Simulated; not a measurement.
# Simulated STM of Ta(211), part 2 of 3

Wanted: filled- and empty-state images of Ta(211).

Plane-wave DFT, PBE, built-in PAW (the session's first sound run).

So far, work function, upper face (eV): step 2 (relaxation) 3.98.

## 3. Images and spectra

This step: plane-wave DFT, PBE, built-in PAW; Tersoff-Hamann images.

In the Tersoff-Hamann model the current follows the density of the states between the Fermi level and the bias, at the tip's place. That density is a faint tail, so the mesh is dense, empty bands are added and converged tightly, and narrow windows give the spectrum.

File input.yaml:

```yaml
crystal:
  lattice:
    - [2.86654409, 0.0, 0.0]
    - [0.0, 4.68104689, 0.0]
    - [0.0, 0.0, 25.1078110486]
  atoms:
    - { symbol: Ta, position: [0.0, 0.5, 0.3385400656] }
    - { symbol: Ta, position: [0.33333333, 0.0, 0.3923600437] }
    - { symbol: Ta, position: [0.6689065093, 0.5, 0.4421127596] }
    - { symbol: Ta, position: [-0.0014609581, 0.0, 0.4982832647] }
    - { symbol: Ta, position: [0.348534697, 0.5, 0.5515549364] }
    - { symbol: Ta, position: [0.6574147127, 0.0, 0.607080189] }
    - { symbol: Ta, position: [0.0596506807, 0.5, 0.6532161424] }
kpoints:
  mp_grid: { grid: [20, 14, 1] }
hamiltonian:
  xc: pbe
scf:
  occupations: { method: fermi_dirac, width: 0.05 }
  convergence: { dr2_threshold: 1.0e-09 }
  n_extra_bands: 17
efield:
  axis: 3
  dipole_correction: true
  ramp_position: 0.97
  ramp_width: 0.06
output:
  band_densities:
    - { e_range: [-0.05, 0] }
    - { e_range: [-0.4, 0] }
    - { e_range: [-1.2, 0] }
    - { e_range: [0, 0.05] }
    - { e_range: [0, 0.4] }
    - { e_range: [0, 1.2] }
    - { e_range: [-2.0, -1.8] }
    - { e_range: [-1.8, -1.6] }
    - { e_range: [-1.6, -1.4] }
    - { e_range: [-1.4, -1.2] }
    - { e_range: [-1.2, -1.0] }
    - { e_range: [-1.0, -0.8] }
    - { e_range: [-0.8, -0.6] }
    - { e_range: [-0.6, -0.4] }
    - { e_range: [-0.4, -0.2] }
    - { e_range: [-0.2, 0.0] }
    - { e_range: [0.0, 0.2] }
    - { e_range: [0.2, 0.4] }
    - { e_range: [0.4, 0.6] }
    - { e_range: [0.6, 0.8] }
    - { e_range: [0.8, 1.0] }
    - { e_range: [1.0, 1.2] }
    - { e_range: [1.2, 1.4] }
    - { e_range: [1.4, 1.6] }
    - { e_range: [1.6, 1.8] }
    - { e_range: [1.8, 2.0] }
  band_residual_tolerance: 0.0001
  dos: { projected: true, e_range: [-5, 4] }
  write_potential: true
  write_density: true
  volumetric_format: npy
```

On the command line:

```console
> dft run input.yaml --threads 2 --pin off --max-ram 3072MiB --backend cpu --events-out ev --progress --plain --runs-dir out
```

Numbers of over 12 decimals in the logs are rounded to 6 here.

What it wrote:

```text
[...]
Crystal: 7 atoms, lattice volume = 336.907 Å³
Basis set: ecut = 420 eV, 6589 PW (Γ)
Bands: 63, of which v1, the nominal top of the filled ones, is band 46 counted from 1 (45 counted from 0)
Symmetry: 2 space group operations
[...]
k-points: 88 of 280 (time reversal used)
[...]
SCF iter   1: F=—  HF=-69521.236770 eV  |F-HF|=—  |Δ(HF+E_count)|=         —  Δρ=6.40e-3  dr2=2.57e0  ethr=1.77e-3  p=-0.013 e·Å  D=-6.74e-3 V/Å  ΔV_dip=0.17 eV  dr2_dipole=2.42e-2  V_vac-E_F(+/−)=4.41/4.24 eV  ⟨swp⟩=8.0  Hψ=25127  notcnv=0  defer=308
[...]
SCF iter  11: F=-69521.146386 eV  HF=-69521.146386 eV  |F-HF|=0.00e0  |Δ(HF+E_count)|=  2.76e-10  Δρ=1.08e-7  dr2=8.65e-11  ethr=1.10e-12  p=-0.017 e·Å  D=-8.90e-3 V/Å  ΔV_dip=0.22 eV  dr2_dipole=3.42e-11  V_vac-E_F(+/−)=3.96/3.74 eV  ⟨swp⟩=18.1  Hψ=23963  notcnv=0
SCF 1 converged in 11 iterations: F = -69521.146386 eV  dr2 = 8.65e-11
[...]
SCF converged after 11 iterations
Free energy (F): -69521.146386 eV
[...]
Internal energy: -69521.053114 eV  (E = F + TS)
E sigma→0 (E₀):  -69521.099750 eV
Entropy (-TS):   -0.093272 eV (-13.325 meV/atom)
Fermi energy:    4.724842 eV
Dipole field:    D = -0.008908 V/Å  (p = -0.016585 e·Å, saw-weighted, corrected)
Work function:   Φ+ = 3.9596 eV   Φ− = 3.7360 eV
[...]
--- Band table (eV; the first three rows and the last of 88) ---
  k-point 0: bands = [... 42 lower, 4.1451, 4.5853, 4.6062, 4.9165, 5.0619, 5.0865, 5.2472, 5.3497, ... 13 higher]
  k-point 1: bands = [... 42 lower, 4.1680, 4.5292, 4.6151, 4.9308, 5.0558, 5.0984, 5.2556, 5.4072, ... 13 higher]
  k-point 2: bands = [... 42 lower, 4.2947, 4.4590, 4.6308, 4.9222, 5.0439, 5.1094, 5.3013, 5.5802, ... 13 higher]
  k-point 87: bands = [... 42 lower, 4.4654, 4.6975, 4.7502, 4.8876, 5.5463, 5.9137, 6.0866, 6.3385, ... 13 higher]
--- Band densities, each state counted as filled ---
  window                                       electrons  max residual (eV)  cut levels
  e_range: [-0.05, 0]                           0.521429             6.6e-6           0
  e_range: [-0.4, 0]                            4.228571             6.6e-6           0
  e_range: [-1.2, 0]                           12.421429             6.6e-6           0
  e_range: [0, 0.05]                            0.592857             1.3e-5           0
  e_range: [0, 0.4]                             4.235714             4.9e-5           0
  e_range: [0, 1.2]                             8.171429             4.9e-5           0
  e_range: [-2, -1.8]                           1.378571             3.6e-6           0
  e_range: [-1.8, -1.6]                         1.671429             3.6e-6           0
  e_range: [-1.6, -1.4]                         2.700000             3.4e-6           0
  e_range: [-1.4, -1.2]                         2.264286             3.5e-6           0
  e_range: [-1.2, -1]                           1.992857             3.4e-6           0
  e_range: [-1, -0.8]                           2.178571             3.8e-6           0
  e_range: [-0.8, -0.6]                         1.571429             3.3e-6           0
  e_range: [-0.6, -0.4]                         2.450000             3.8e-6           0
  e_range: [-0.4, -0.2]                         2.078571             3.9e-6           0
  e_range: [-0.2, 0]                            2.150000             6.6e-6           0
  e_range: [0, 0.2]                             2.421429             4.7e-5           0
  e_range: [0.2, 0.4]                           1.814286             4.9e-5           0
  e_range: [0.4, 0.6]                           0.950000             4.7e-5           0
  e_range: [0.6, 0.8]                           0.807143             3.4e-5           0
  e_range: [0.8, 1]                             1.278571             3.2e-5           0
  e_range: [1, 1.2]                             0.900000             3.5e-5           0
  e_range: [1.2, 1.4]                           0.892857             3.0e-5           0
  e_range: [1.4, 1.6]                           0.914286             2.5e-5           0
  e_range: [1.6, 1.8]                           0.971429             3.5e-5           0
  e_range: [1.8, 2]                             0.971429             3.5e-5           0
```

The job ended after 4.3 min (2 threads of Arm Neoverse N1, shared host; peak memory 1.9 GiB).

Reading the cycles: dr2 is the Hartree energy of the density residual (eV), the measure of convergence; HF is the Harris–Foulkes estimate of the energy, which meets the free energy F at convergence.

This step gave:

```yaml
energy_at_zero_smearing: -69521.0997 eV
work_function_upper_face: 3.960 eV
work_function_lower_face: 3.736 eV
dipole_along_the_normal: -0.01658 e·Å
decay_constant_at_minus_0p05_v: 1.123 Å⁻¹
decay_constant_at_minus_0p4_v: 1.072 Å⁻¹
decay_constant_at_minus_1p2_v: 1.092 Å⁻¹
decay_constant_at_plus_0p05_v: 0.9780 Å⁻¹
decay_constant_at_plus_0p4_v: 0.9827 Å⁻¹
decay_constant_at_plus_1p2_v: 0.9547 Å⁻¹
step_between_the_vacuum_levels: 0.2237 eV
```

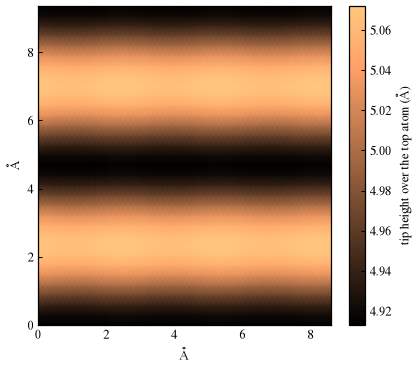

Tip height over the top atom over a1 and a2. Constant current at the density 1.428e-06 e/Å^3, sample bias +0.05 V. The cell is repeated, with its origin at the lower left corner.

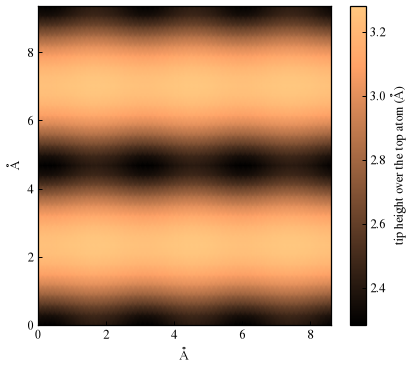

Tip height over the top atom over a1 and a2. Constant current at the density 2.242e-03 e/Å^3, sample bias +1.2 V. The cell is repeated, with its origin at the lower left corner.

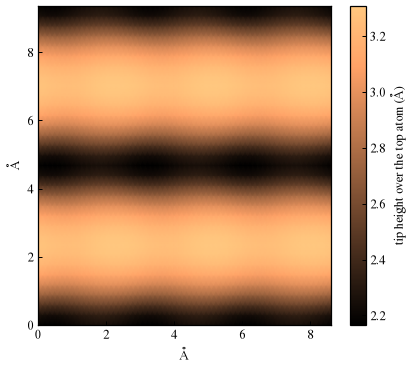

Tip height over the top atom over a1 and a2. Constant current at the density 6.885e-05 e/Å^3, sample bias -0.05 V. The cell is repeated, with its origin at the lower left corner.

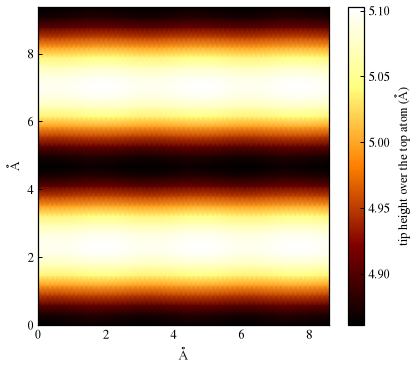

Tip height over the top atom over a1 and a2. Constant current at the density 5.863e-06 e/Å^3, sample bias -0.4 V. The cell is repeated, with its origin at the lower left corner.

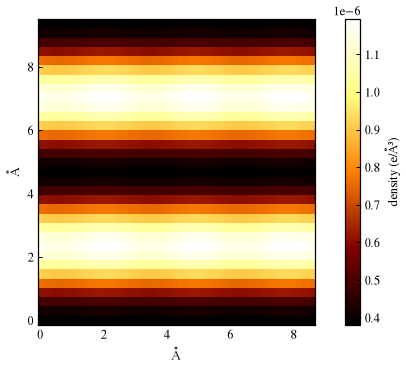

Density over a1 and a2. Constant height 5 Å over the top atom, sample bias -0.05 V. The cell is repeated, with its origin at the lower left corner.

Local density of states 4 A over the top atom against energy, zero at the Fermi level; values in e/(Å³ eV):

```tsv
energy (eV)	mean over the cell	over Ta (atom 7)
-1.90	9.8e-6	1.1e-5
-1.70	2.5e-5	1.9e-5
-1.50	2.7e-5	2.2e-5
-1.30	1.9e-5	1.8e-5
-1.10	2.6e-5	2.4e-5
-0.90	4.2e-5	5.0e-5
-0.70	3.1e-5	3.8e-5
-0.50	9.9e-5	1.3e-4
-0.30	1.0e-4	1.3e-4
-0.10	1.6e-4	2.3e-4
-0.03	1.5e-4	2.5e-4
0.03	2.1e-4	2.8e-4
0.10	2.1e-4	2.7e-4
0.30	3.1e-4	3.9e-4
0.50	2.4e-4	3.0e-4
0.70	1.3e-4	1.4e-4
0.90	4.0e-4	6.6e-4
1.10	4.4e-4	7.3e-4
1.30	5.0e-4	7.5e-4
1.50	2.2e-4	3.4e-4
1.70	3.0e-4	4.7e-4
1.90	1.9e-4	2.4e-4
```

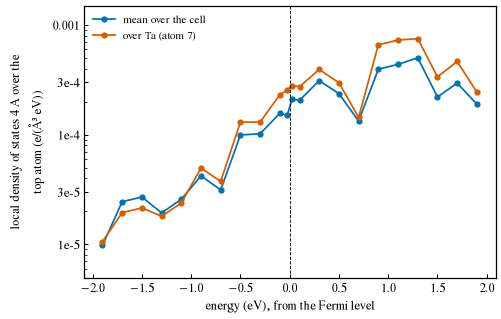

Local density of states 4 A over the top atom, plotted against energy.

States from 0 to 0.05 eV. Table of planar mean of the window's density by height over the top atom:

```tsv
height over the top atom (Å)	planar mean of the window's density (e/Å³)
1.50	9.7e-4
1.75	6.6e-4
2.00	4.3e-4
2.25	2.8e-4
2.50	1.8e-4
2.75	1.1e-4
3.00	7.2e-5
3.25	4.5e-5
3.50	2.8e-5
3.75	1.7e-5
4.00	1.1e-5
4.25	6.5e-6
4.50	3.9e-6
4.75	2.4e-6
5.00	1.4e-6
5.25	8.6e-7
5.50	5.1e-7
5.75	3.1e-7
6.00	1.8e-7
6.25	1.1e-7
6.50	6.4e-8
6.75	3.8e-8
7.00	2.3e-8
```

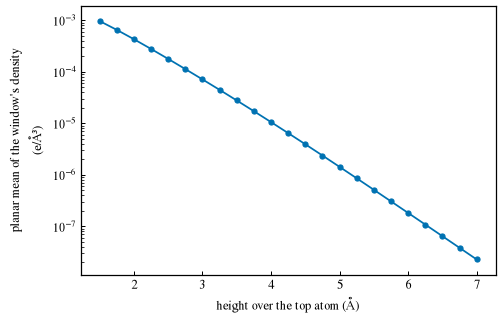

Planar mean of the window's density against height over the top atom.

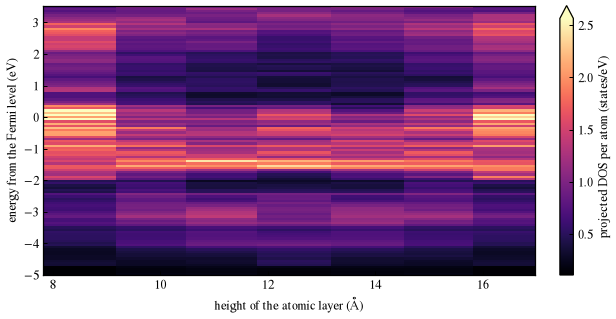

Projected DOS per atom over height of the atomic layer and energy from the Fermi level. Layers: Ta Ta Ta Ta Ta Ta Ta from below.

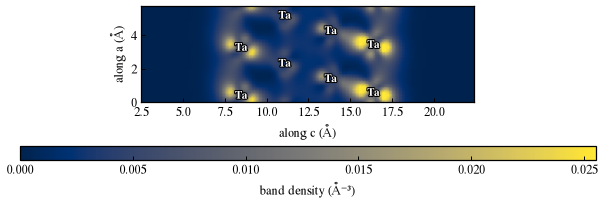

Band density in the ca plane at fractional y = 0.500, with atoms of Ta within 0.2 Å of it. The map starts off the cell's origin, so that atoms lie inside it. The far vacuum is left out of the map.

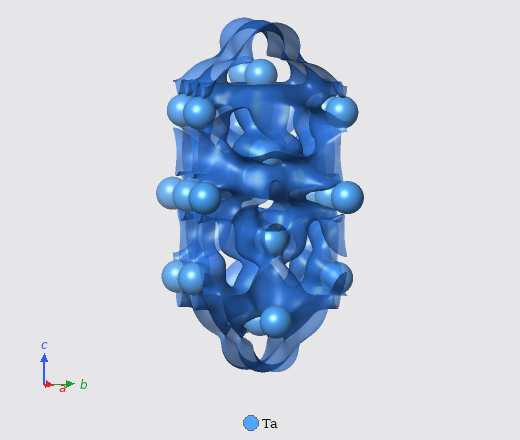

Surface of band density = 0.0028 Å⁻³, which holds about 70 % of the integral of its size. 2×1×1 cells are drawn.

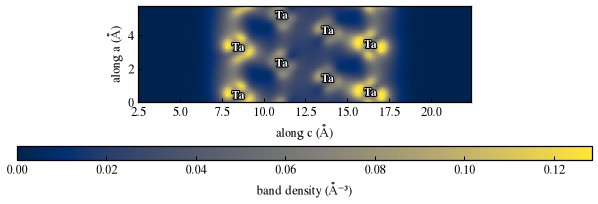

Band density in the ca plane at fractional y = 0.500, with atoms of Ta within 0.2 Å of it. The map starts off the cell's origin, so that atoms lie inside it. The far vacuum is left out of the map.

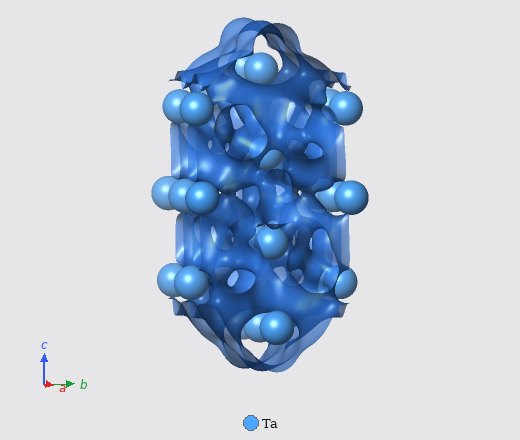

Surface of band density = 0.024 Å⁻³, which holds about 70 % of the integral of its size. 2×1×1 cells are drawn.

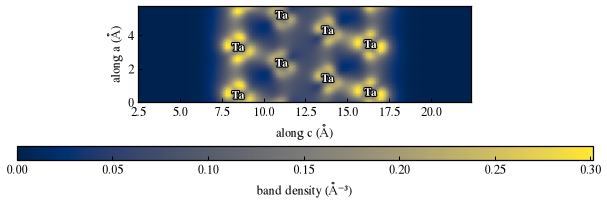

Band density in the ca plane at fractional y = 0.500, with atoms of Ta within 0.2 Å of it. The map starts off the cell's origin, so that atoms lie inside it. The far vacuum is left out of the map.

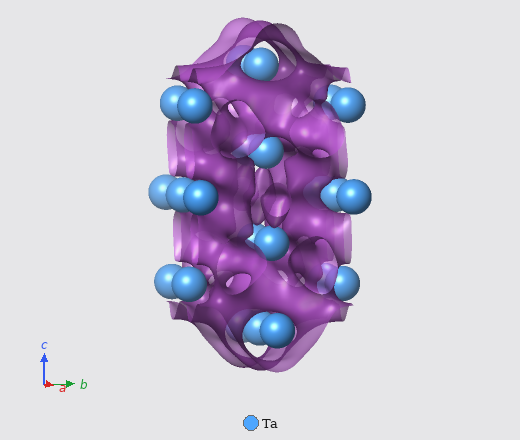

Surface of band density = 0.073 Å⁻³, which holds about 70 % of the integral of its size. 2×1×1 cells are drawn.

By hand: a state at energy E under a flat barrier decays with κ = 0.512 √(barrier in eV) Å⁻¹. For the window at +0.05 V the mean barrier is 3.96 − (+0.03) = 3.93 eV, so κ = 1.02 Å⁻¹ for states at the zone centre; the fit gives 0.98 Å⁻¹. It is smaller, as where the barrier has not reached its full height so near the surface.

Over the biases and setpoints the corrugation runs from 0.16 to 1.1 Å.

(Continued in part 3 of 3.)

[Logs are printed without paths, hosts, clocks, repeated set-up lines and the standing remarks that a program may print on its own settings, such as how far it seeks lower states.]

[Hosts, paths, dates, database ids (printed as entryN), source tags and the programs' standing remarks are cut or masked in the printed files.]
